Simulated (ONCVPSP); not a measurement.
# Pseudopotential generation for Ga: ONCV, PBEsol

Task: generate the file, and judge it by its errors in other configurations, its logarithmic derivatives, its ghosts and its cutoff.

The numbers are computed with ONCVPSP 4.0.1.1 (patched build) (PBEsol, scalar-relativistic, spin-unpolarised reference atom).

**1. The atom and the settings**

The settings as typed:

```json
{"element": "gallium (Ga, Z = 31)", "type": "optimised norm-conserving Vanderbilt (ONCV)", "frozen core": "[Ne] 3s2", "valence charge": "19", "reference configuration": "3p6 3d10 4s2 4p1", "partial waves": "4s: rc 1.80 bohr, ncon 3, nbas 7, qcut 4.7 1/bohr, 2 projectors, debl 1.4 Ha; 3p+4p: rc 1.00 bohr, ncon 4, nbas 7, qcut 15.4 1/bohr, 2 projectors; 3d: rc 1.00 bohr, ncon 4, nbas 8, qcut 12.3 1/bohr, 2 projectors, debl 0.5 Ha", "local potential": "polynomial inside 0.75 bohr (lpopt 5, dvloc0 1 Ha)", "core correction": "Teter function, fcfact 3.75, rcfact 1.7"}
```

An earlier all-electron run gives the scale for the radii.

All-electron outer shells of the reference configuration (PBEsol, scalar-relativistic, ld1.x):

| shell | level (eV) | outermost node (bohr) | outermost maximum (bohr) |
| --- | --- | --- | --- |
| 2p | -1098.23 | – | 0.15 |
| 3s | -147.78 | 0.27 | 0.56 |
| 3p | -98.68 | 0.24 | 0.56 |
| 3d | -19.16 | – | 0.53 |
| 4s | -8.96 | 0.81 | 1.90 |
| 4p | -2.57 | 0.87 | 2.53 |

**2. Generating the potential**

Input file Ga.dat:

```
# ATOM AND REFERENCE CONFIGURATION
# atsym  z   nc   nv     iexc    psfile
  Ga 31.00    4    4  -116133      upf
#
#   n    l    f
    1    0    2.00
    2    0    2.00
    2    1    6.00
    3    0    2.00
    3    1    6.00
    3    2   10.00
    4    0    2.00
    4    1    1.00
#
# PSEUDOPOTENTIAL AND OPTIMIZATION
# lmax
    2
#
#   l,   rc,      ep,       ncon, nbas, qcut
    0    1.80    0.00    3    7    4.70
    1    1.00    0.00    4    7   15.40
    2    1.00    0.00    4    8   12.30
#
# LOCAL POTENTIAL
# lloc, lpopt,  rc(5),   dvloc0
    4    5    0.75    1.00
#
# VANDERBILT-KLEINMAN-BYLANDER PROJECTORs
# l, nproj, debl
    0    2    1.40
    1    2    2.00
    2    2    0.50
#
# MODEL CORE CHARGE
# icmod, fcfact, rcfact
    3    3.75    1.70
#
# LOG DERIVATIVE ANALYSIS
# epsh1, epsh2, depsh
   -5.00    5.00    0.04
#
# OUTPUT GRID
# rlmax, drl
    6.00    0.01
#
# TEST CONFIGURATIONS
# ncnf
    4
# nvcnf
#   n    l    f
    4
    3    1    6.00
    3    2   10.00
    4    0    2.00
    4    1    0.00
#
    4
    3    1    6.00
    3    2   10.00
    4    0    1.00
    4    1    0.00
#
    4
    3    1    6.00
    3    2   10.00
    4    0    0.00
    4    1    0.00
#
    4
    3    1    6.00
    3    2   10.00
    4    0    1.00
    4    1    1.00
#
```

Started as:

```bash
$ oncvpsp.x < Ga.dat > Ga.out
```

Output in Ga.out (without the consistency checks and plot data):

```text
ONCVPSP  (Optimized Norm-Conservinng Vanderbilt PSeudopotential)
scalar-relativistic version 4.0.1.1, modified

#   n    l    f        energy (Ha)
    1    0    2.00    -3.7561965E+02
    2    0    2.00    -4.6348649E+01
    2    1    6.00    -4.0359209E+01
    3    0    2.00    -5.4307204E+00
    3    1    6.00    -3.6264969E+00
    3    2   10.00    -7.0419174E-01
    4    0    2.00    -3.2937413E-01
    4    1    1.00    -9.4479440E-02

Reference configufation results
  iterations    32
  all-electron total energy (Ha)   -1.94245904D+03

Begin loop to  construct optimized pseudo wave functions
and semi-local pseudopoentials for all angular momenta

   Wellstate for l =  0  n =  5
     eigenvalue =   1.0706
     asymptotic potential =   1.5706
     half-point radius =  3.2362

Calculating optimized projector #   1

 for l=   0

    Fraction of norm inside rc  0.301734
    Optimizing pswf for qcut=   4.70 a_B^-1,  ecut=  11.04 Ha
    Residual kinetic energy error=  2.31D-05 Ha

    Energy error per electron        Cutoff
         Ha          eV             Ha
         0.01000     0.27211        5.19
         0.00100     0.02721        7.80
         0.00010     0.00272        9.75
         0.00001     0.00027       15.88

Calculating optimized projector #   2

 for l=   0

    Fraction of norm inside rc  0.211483
    Optimizing pswf for qcut=   4.70 a_B^-1,  ecut=  11.04 Ha
    Residual kinetic energy error=  7.48D-05 Ha

    Energy error per electron        Cutoff
         Ha          eV             Ha
         0.01000     0.27211        6.48
         0.00100     0.02721        8.46
         0.00010     0.00272       11.16
         0.00001     0.00027       54.23

Calculating optimized projector #   1

 for l=   1

    Fraction of norm inside rc  0.877231
    Optimizing pswf for qcut=  15.38 a_B^-1,  ecut= 118.33 Ha
    Residual kinetic energy error=  6.29D-08 Ha

    Energy error per electron        Cutoff
         Ha          eV             Ha
         0.01000     0.27211       45.86
         0.00100     0.02721       59.10
         0.00010     0.00272       71.46
         0.00001     0.00027       82.85

Calculating optimized projector #   2

 for l=   1

    Fraction of norm inside rc  0.015843
    Optimizing pswf for qcut=  15.38 a_B^-1,  ecut= 118.33 Ha
    Residual kinetic energy error=  2.34D-09 Ha

    Energy error per electron        Cutoff
         Ha          eV             Ha
         0.01000     0.27211       27.23
         0.00100     0.02721       41.22
         0.00010     0.00272       53.77
         0.00001     0.00027       64.60

WARNING wellstate: negative energy specified for n= 4 l=  2
WARNING scattering state with energy  0.25000000
WARNING will be used for the first projector

   Wellstate for l =  2  n =  4
     eigenvalue =   0.2500
     asymptotic potential =   0.7500
     half-point radius =  6.8307

Calculating optimized projector #   1

 for l=   2

    Fraction of norm inside rc  0.741155
    Optimizing pswf for qcut=  12.29 a_B^-1,  ecut=  75.52 Ha
    Residual kinetic energy error=  2.23D-03 Ha

    Energy error per electron        Cutoff
         Ha          eV             Ha
         0.01000     0.27211       67.20
         0.00100     0.02721      106.19
         0.00010     0.00272      235.30
         0.00001     0.00027      319.00

Calculating optimized projector #   2

 for l=   2

    Fraction of norm inside rc  0.020232
    Optimizing pswf for qcut=  12.29 a_B^-1,  ecut=  75.52 Ha
    Residual kinetic energy error=  1.14D-04 Ha

    Energy error per electron        Cutoff
         Ha          eV             Ha
         0.01000     0.27211       48.91
         0.00100     0.02721       64.36
         0.00010     0.00272       76.38
         0.00001     0.00027      145.51

Construct Vanderbilt / Kleinmman-Bylander projectors

B matrix Hermiticity error, ll=   0
   1   2    8.5941E-05

  Orthonormal projector coefficients  9.6413E+00  6.5144E-01

B matrix Hermiticity error, ll=   1
   1   2    3.2908E-04

  Orthonormal projector coefficients  6.6511E+00  8.8384E-01

B matrix Hermiticity error, ll=   2
   1   2    6.9966E-05

  Orthonormal projector coefficients -1.4885E+01 -6.2595E+00

Model core correction analysis
  based on d2Exc/dn_idn_j

d2excae - all-electron derivatives

   -4.022427D-02   -3.200092D-02   -2.684388D-03   -1.029348D-03
   -3.200109D-02   -3.043060D-02   -6.147932D-03   -2.484510D-03
   -2.684272D-03   -6.147153D-03   -3.283828D-02   -2.472083D-02
   -1.029343D-03   -2.484224D-03   -2.471605D-02   -2.958694D-02

d2excps - pseudofunction derivatives with no core correction

   -4.633772D-02   -3.840815D-02   -2.125936D-03   -1.217934D-03
   -3.840836D-02   -3.505866D-02   -5.973525D-03   -2.604118D-03
   -2.125809D-03   -5.972731D-03   -3.300844D-02   -2.470419D-02
   -1.217942D-03   -2.603836D-03   -2.469947D-02   -2.959652D-02

rms 2nd derivative error    2.976081E-03

rmatch, rhocmatch    0.3373   84.1719

Teter function model core charge with specified parameters

d2excps - pseudofunction derivatives with core correction

   -3.924145D-02   -3.442105D-02   -2.121734D-03   -9.836228D-04
   -3.442111D-02   -3.236758D-02   -5.971388D-03   -2.476965D-03
   -2.121607D-03   -5.970594D-03   -3.300846D-02   -2.470396D-02
   -9.836139D-04   -2.476680D-03   -2.469924D-02   -2.958882D-02

rms 2nd derivative error    1.035636E-03

Pseudoatom total energy -199.142176

Diagnostic tests using Vanderbilt-Kleinman-Bylander pseudopotentials
  1 or more projectors used as specified by nproj input data

   l    rcore       rmatch      e in        delta e   norm test  slope test

   0   1.8008803   1.8555589  -0.3293741   0.0000047   1.0000282   0.9995510
   0   1.8008803   1.8555589   1.0706259   0.0000545   1.0001581   1.0001581

   1   1.0020346   1.0324586  -3.6264969   0.0000169   1.0002330   1.0002625
   1   1.0020346   1.0324586  -0.0944794   0.0000101   1.0001595   1.0001153

   2   1.0020346   1.0324586  -0.7041917  -0.0000167   1.0001913   1.0002091
   2   1.0020346   1.0324586   0.2500000  -0.0000094   1.0003371   1.0003371

 Testing for bound ghosts
   n   l    E NL Schr. Eq   E Basis Diag.   E Cutoff

       0                       -7.658081     57.47  WARNING - GHOST(-)
   1   0       -0.329369       -0.320929     57.47

   2   1       -3.626480       -3.626409    222.41
   3   1       -0.094469        0.415726    222.41

   3   2       -0.704208       -0.697875    343.18

 Testing for highly-localized positive-energy ghosts
       l    <radius>/rc     E Basis Diag.   E Cutoff

Test configuration 0

   n   l     f        eae           eps        diff
   1   0  2.0000 -375.61965393
   2   0  2.0000  -46.34864928
   2   1  6.0000  -40.35920948
   3   0  2.0000   -5.43072042
   3   1  6.0000   -3.62649692   -3.62648003    1.69D-05
   3   2 10.0000   -0.70419174   -0.70420843   -1.67D-05
   4   0  2.0000   -0.32937413   -0.32936947    4.66D-06
   4   1  1.0000   -0.09447944   -0.09446935    1.01D-05

    Total energies and differences
      AE_ref= -1.94245904D+03  AE_tst= -1.94245904D+03  dif=  0.00D+00
      PS_ref= -1.99142176D+02  PS_tst= -1.99142176D+02  dif=  3.98D-13
      PSP excitation error= -3.98D-13

Test configuration 1

   n   l     f        eae           eps        diff
   1   0  2.0000 -375.92733777
   2   0  2.0000  -46.65355864
   2   1  6.0000  -40.66447422
   3   0  2.0000   -5.73608184
   3   1  6.0000   -3.93199529   -3.93303189   -1.04D-03
   3   2 10.0000   -1.00907077   -1.00986133   -7.91D-04
   4   0  2.0000   -0.60131681   -0.60123183    8.50D-05

    Total energies and differences
      AE_ref= -1.94245904D+03  AE_tst= -1.94225032D+03  dif=  2.09D-01
      PS_ref= -1.99142176D+02  PS_tst= -1.98933444D+02  dif=  2.09D-01
      PSP excitation error= -4.37D-06

Test configuration 2

   n   l     f        eae           eps        diff
   1   0  2.0000 -376.37605627
   2   0  2.0000  -47.09223196
   2   1  6.0000  -41.10399110
   3   0  2.0000   -6.17882276
   3   1  6.0000   -4.37474556   -4.37113861    3.61D-03
   3   2 10.0000   -1.44746884   -1.44538354    2.09D-03
   4   0  1.0000   -0.95668758   -0.95719089   -5.03D-04

    Total energies and differences
      AE_ref= -1.94245904D+03  AE_tst= -1.94147356D+03  dif=  9.85D-01
      PS_ref= -1.99142176D+02  PS_tst= -1.98156432D+02  dif=  9.86D-01
      PSP excitation error= -2.62D-04

Test configuration 3

psatom: WARNING lschvkbb convergence error n,l,iter=   3   1   4
ea(ii),et,emin,emax -1.028449E-01 -1.131294E-01 -1.131294E-01 -1.131294E-01
run_config: WARNING for fully non-local PS atom, stg. 1
 WARNING no output for configuration 4

Test configuration 4

   n   l     f        eae           eps        diff
   1   0  2.0000 -375.99666368
   2   0  2.0000  -46.71953091
   2   1  6.0000  -40.73053345
   3   0  2.0000   -5.80516360
   3   1  6.0000   -4.00098021   -3.99685497    4.13D-03
   3   2 10.0000   -1.07587272   -1.07331856    2.55D-03
   4   0  1.0000   -0.64128132   -0.64179844   -5.17D-04
   4   1  1.0000   -0.36571046   -0.36568238    2.81D-05

    Total energies and differences
      AE_ref= -1.94245904D+03  AE_tst= -1.94197818D+03  dif=  4.81D-01
      PS_ref= -1.99142176D+02  PS_tst= -1.98661046D+02  dif=  4.81D-01
      PSP excitation error= -2.69D-04
```

Wall time 3.8 s (1 thread of Neoverse-V2, shared host).

The projector energies used in the d channel were -0.704, 0.250 Ha; the program set a typed value aside.

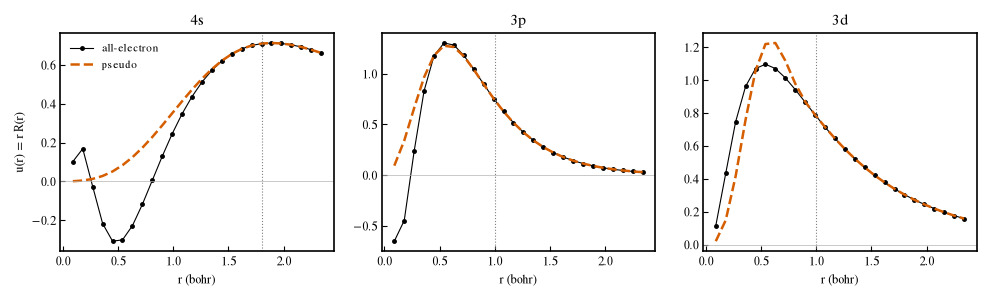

Bound waves of the atom and their pseudo partners (4s, 3p, 3d), with the matching radii dotted. The curves join 26 sampled radii, too few to resolve the innermost nodes.

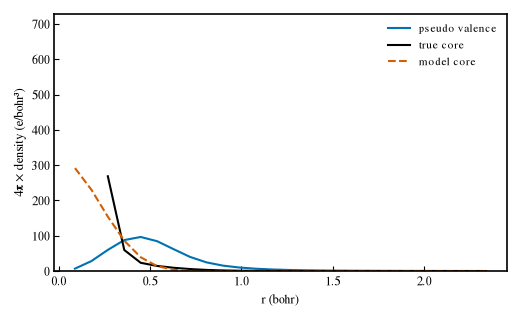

Valence density, true core and model core. The true core is left out near the nucleus, where the program caps it.

**3. The configuration tests of the same run**

1 test gave no usable energy difference (3p6 3d10 4s0 4p0).

The tests as a table, with energies relative to 3p6 3d10 4s2 4p1.

```tsv
valence configuration	charge	ΔE all-electron (eV)	error AE − PS (meV)
3p6 3d10 4s2 4p0	+1	5.680	-0.1
3p6 3d10 4s1 4p0	+2	26.816	-7.1
3p6 3d10 4s1 4p1	+1	13.085	-7.3
```

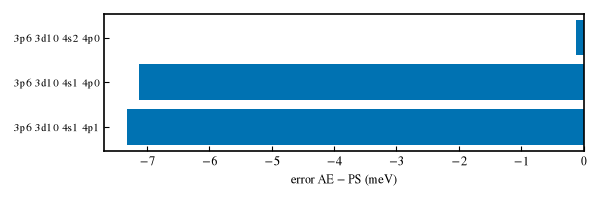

Error of the potential in each test configuration.

**4. Scattering by logarithmic derivatives**

Taken from the files of the generation run. The phase is arctan(r·R′/R) of the radial function R, unwrapped, with energies in Ha. A pole is an energy at which the radial function vanishes at the test radius. The pseudo phase is shifted by a multiple of π to meet the all-electron one at the reference energy. Levels narrower than the energy grid can be missing from the poles. The last column is the largest difference on the grid between −0.5 and +0.5 Ha.

| channel | radius (bohr) | reference (Ha) | poles AE | poles PS | window around the reference with phases within 0.05 rad (Ha) | largest difference near zero (rad) |
| --- | --- | --- | --- | --- | --- | --- |
| s | 1.82 | -0.33 | 2.07 | 2.07 | below 4.2 | 0.000 |
| p | 1.01 | -0.09 | -1.99 | -1.99 | the whole range | 0.000 |
| d | 1.01 | -0.70 | 0.99 | 0.99 | the whole range | 0.000 |

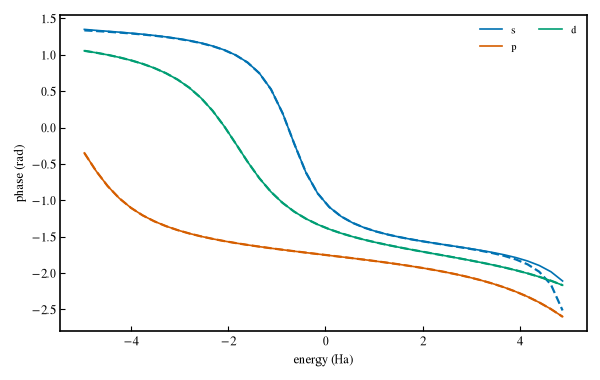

Phases by channel: all-electron solid, pseudo dashed.

**5. Plane-wave cutoff and ghosts**

Read off the output, the cutoffs (Ha) at which the residual kinetic energy of the hardest occupied pseudo-wave falls to 1 and 0.1 mHa per electron: 106 Ha and 235 Ha.

The program's own ghost test: GHOST(-) flagged for s at -208.4 eV; no localised positive-energy state flagged.

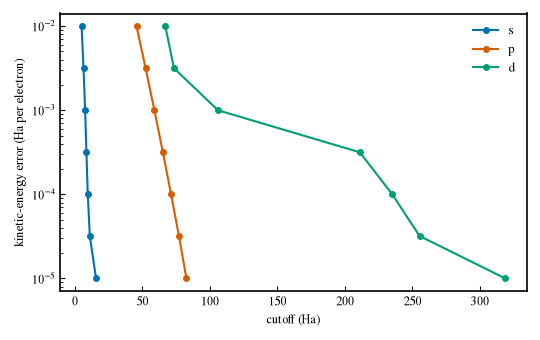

Convergence profile of the first projector's wave in each channel.

**6. Summary of results**

| quantity | value |
| --- | --- |
| cutoffs for 1 and 0.1 mHa per electron, occupied waves | 106 Ha and 235 Ha |
| bound ghosts | s at -208.39 eV |
| GHOST(+) flags | none at low energy |
| largest test error (AE − PS) | -7.3 meV, for 3p6 3d10 4s1 4p1 (1 test unsolved) |
| largest phase difference near zero energy, channels read | 0.000 rad |
| rms error of d²Exc/dn², without and with the model core | 2.98 and 1.04 mHa |
| projector energies reset by the program | d: -0.704, 0.250 Ha |

It has a bound ghost (s), a state that the atom doesn't have, and that rules the file out. By total energies transferability is good where solved: the largest error is 7.3 meV on 13.1 eV, for 3p6 3d10 4s1 4p1. Atomic tests can pass in spite of a ghost, since they solve only for the levels asked. Of the tests 1 gave no usable energy difference, which is a warning in itself. The potential is very hard: the looser tolerance needs 106 Ha. At the looser tolerance the 3d wave is the slowest; 3p needs 59 Ha. Near zero energy the phases of the channels with partial waves agree within 0.001 rad.
